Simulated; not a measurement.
```sh
dft run in.yaml --threads 2 --pin off --events-out ev --progress --plain --max-ram 4352MiB
```

```yaml
crystal:
  periodic: [false, false, false]
  atoms:
    - {symbol: C, position_ang: [-0.360574, -1.551054, 0.574515]}
    - {symbol: Si, position_ang: [0.056058, -2.533733, 1.834883]}
    - {symbol: S, position_ang: [-0.812024, -0.583776, -0.723553]}
    - {symbol: C, position_ang: [0.138003, 0.938486, -0.459016]}
    - {symbol: H, position_ang: [-0.096671, 1.636871, -1.269400]}
    - {symbol: H, position_ang: [-0.131867, 1.380682, 0.503059]}
    - {symbol: H, position_ang: [1.207064, 0.712514, -0.460498]}
basis:
  gaussian: {orbitals: "def2-TZVPPD.json"}
total_charge: -1
hamiltonian: {xc: pbe0, dispersion: d4}
output: {orbitals: {seedname: orbitals}}
```

What structure does this define?

The species is C2H3SSi(-). The point group is Cs. Coordination: 1 C linear; 1 S bent; 1 C tetrahedral.

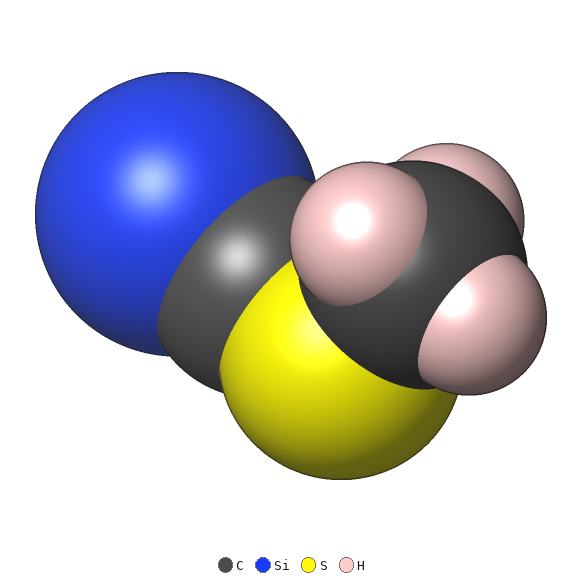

Cost: the PBE0-D4/def2-TZVPPD run behind this (7 atoms in its input) needed 4.6 s of wall time on 2 threads of Arm Neoverse V2. The host was shared, so the time is rough. The program was a development build.
